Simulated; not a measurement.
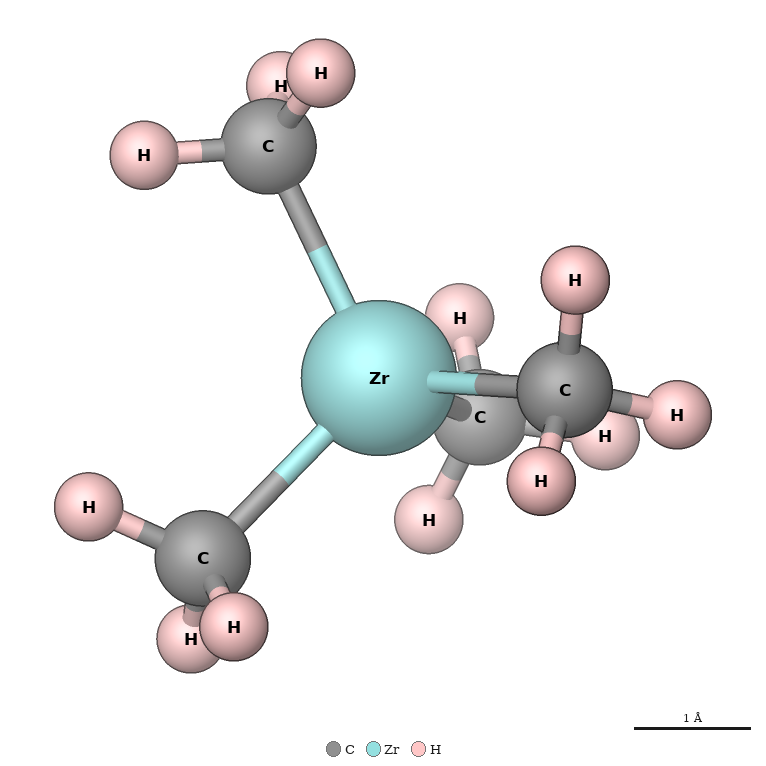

Depth is shown by fading: the farther an atom, the more it takes the colour of the background. Charge 0, singlet. The geometry was computed by an optimisation with PBE0-D4/def2-TZVP. No frequency run is at hand to confirm it as a minimum. Masses are those of the most abundant isotopes; constants are for the rigid equilibrium geometry.

Classify the rotor and give the rotational constants (GHz).

A spherical top (Td): A = B = C = 2.29 GHz.

Cost: the PBE0-D4/def2-TZVP relaxation behind this took 53 s of wall time on one NVIDIA H100 GPU, with 2 threads of AMD EPYC 7R13. Shared host and GPU; development build.
